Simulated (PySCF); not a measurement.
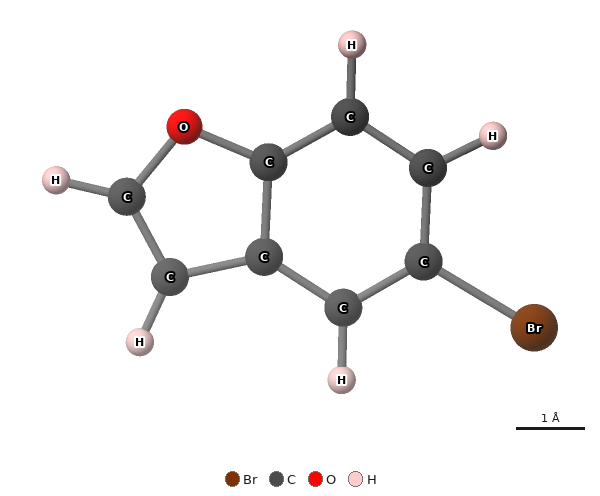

Figure 1. The input geometry (ball-and-stick view, seen on its broad side). Bond lengths as drawn: Br–C 1.91 Å, C–C 1.35 to 1.43 Å, C–H 1.07 to 1.08 Å and C–O 1.35 Å.

## Spin–spin coupling calculation of C$_{8}$H$_{5}$BrO

- system: C$_{8}$H$_{5}$BrO
- method: B3LYP/6-31G* H:pcJ-1 indirect spin-spin coupling, non-relativistic, gas phase (PySCF 2.14.0)

The geometry comes from this level: GFN2-xTB.

The input:
```
{"job": {"xc": "B3LYP", "basis": {"default": "6-31G*", "H": "pcJ-1"}, "nuclei": ["H", "F", "P", "Si", "B"], "kind": "j"}, "charge": 0, "multiplicity": 1}
Br    -3.474139    -1.616230     0.282992
C     -1.846234    -0.632030     0.142706
C     -1.920608     0.762007     0.106766
C     -0.773930     1.521781     0.006334
C      0.434969     0.844491    -0.055988
O      1.674208     1.372356    -0.155457
C      2.534001     0.328773    -0.183417
C      1.903813    -0.866406    -0.105730
C      0.510308    -0.564639    -0.019696
C     -0.655121    -1.320593     0.081842
H     -2.885330     1.241940     0.158162
H     -0.812947     2.598386    -0.022496
H      3.575753     0.573339    -0.261116
H      2.354681    -1.836952    -0.108370
H     -0.623838    -2.398234     0.111555
```

The first line tells a small driver script what to run in PySCF; the rest is the geometry in Å.

Run on 1 CPU thread, shared host.

Launched with:
```bash
OMP_NUM_THREADS=1 python <driver script> task.json out
```

Log:
```
coarse grid: 66312 points
cycle   1  E = -2956.8820310729  dE =  1.024e+00  |g| = 5.291e-01  |ddm| = 4.431e+00
cycle   2  E = -2956.8535590731  dE =  2.847e-02  |g| = 6.627e-01  |ddm| = 9.883e-01
cycle   3  E = -2956.9423386013  dE = -8.878e-02  |g| = 1.039e-01  |ddm| = 5.674e-01
cycle   4  E = -2956.9444286880  dE = -2.090e-03  |g| = 3.479e-02  |ddm| = 1.103e-01
cycle   5  E = -2956.9446536152  dE = -2.249e-04  |g| = 1.537e-02  |ddm| = 4.484e-02
cycle   6  E = -2956.9447084878  dE = -5.487e-05  |g| = 5.703e-03  |ddm| = 2.119e-02
cycle   7  E = -2956.9447166319  dE = -8.144e-06  |g| = 1.607e-03  |ddm| = 7.174e-03
final grid: 140808 points
cycle   8  E = -2956.9447193582  dE =  1.418e-06  |g| = 2.773e-03  |ddm| = 4.840e-03
cycle   9  E = -2956.9447131692  dE =  6.189e-06  |g| = 5.413e-03  |ddm| = 8.696e-03
cycle  10  E = -2956.9447213921  dE = -8.223e-06  |g| = 6.147e-04  |ddm| = 6.053e-03
cycle  11  E = -2956.9447214769  dE = -8.477e-08  |g| = 8.350e-05  |ddm| = 6.322e-04
cycle  12  E = -2956.9447214783  dE = -1.398e-09  |g| = 1.142e-05  |ddm| = 8.830e-05
cycle  13  E = -2956.9447214783  dE = -3.274e-11  |g| = 3.726e-06  |ddm| = 1.272e-05
```

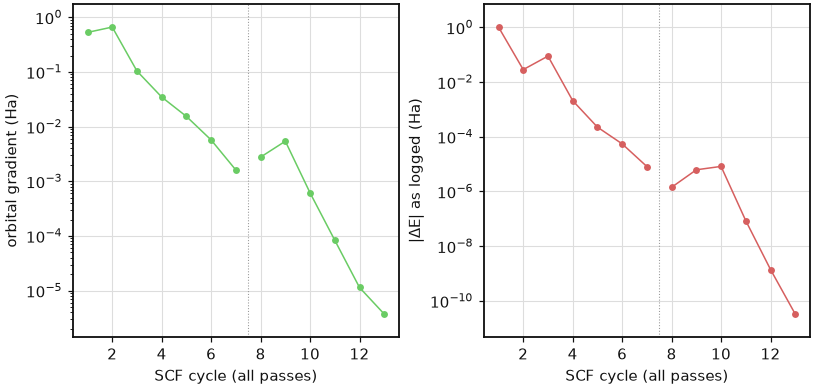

Figure 2. Convergence of the self-consistent field: orbital gradient and size of the energy change against the SCF cycle. The dotted line marks the change from a coarse to the final integration grid. The first 7 cycles use a coarse grid, the final grid takes over at cycle 8, and the field converges after 13 cycles in all.

```
converged SCF energy = -2956.9447214783

Indirect spin-spin couplings (Hz)
  i      j    bonds     total        FC       PSO       DSO        SD
 10 H   11 H    3     10.456    10.400     0.154    -0.098         -
 10 H   12 H    6      0.203     0.559     0.762    -1.118         -
 10 H   13 H    6     -0.544    -0.149     0.808    -1.204         -
 10 H   14 H    4      1.299     1.978     1.197    -1.877         -
 11 H   12 H    5     -0.446    -0.100     0.826    -1.172         -
 11 H   13 H    5      0.510     1.017     0.993    -1.501         -
 12 H   13 H    3      2.523     2.984     0.672    -1.133         -
```

Summary:

| quantity | value |
| --- | --- |
| outcome | converged |
| total energy | −2956.944721 hartree |
| HOMO | −6.32 eV |
| LUMO | −0.79 eV |
| dipole moment | 2.26 D |
| wall time | 34 s |
| peak memory | 1.1 GiB |

Spin–orbit coupling is left out, which matters for the heavy atoms.

Hardware used: one thread of Intel Xeon at 2.8 GHz. The machine was shared with other jobs.
